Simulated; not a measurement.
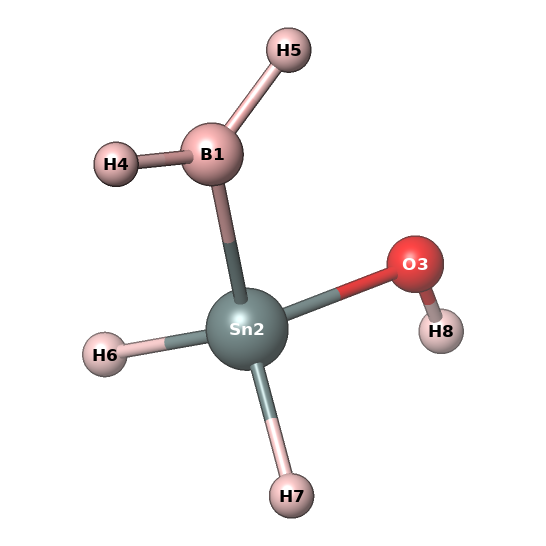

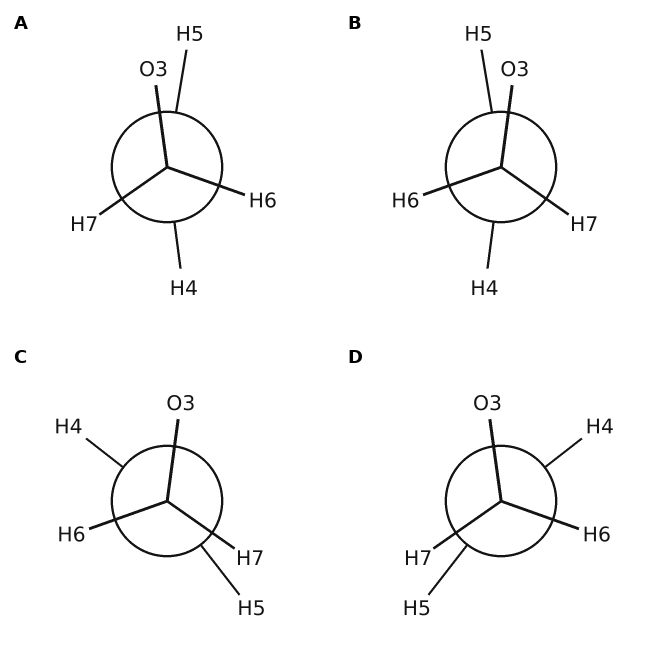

Distant atoms are faded towards the background colour. Bonds that would overlap in a projection are set slightly apart. The geometry was computed by an optimisation with PBE0-D4/def2-TZVP. No frequency run is at hand to confirm it as a minimum.

Which Newman projection shows the view along Sn2–B1, with Sn2 in front?

Answer. A. The torsion angle O3–Sn2–B1–H4 is 180°, antiperiplanar (anti).

Run time: the PBE0-D4/def2-TZVP relaxation behind this (8 atoms in its input) took 60 s of wall time on 2 threads of Arm Neoverse V1. The host was shared, and the program was a development build.
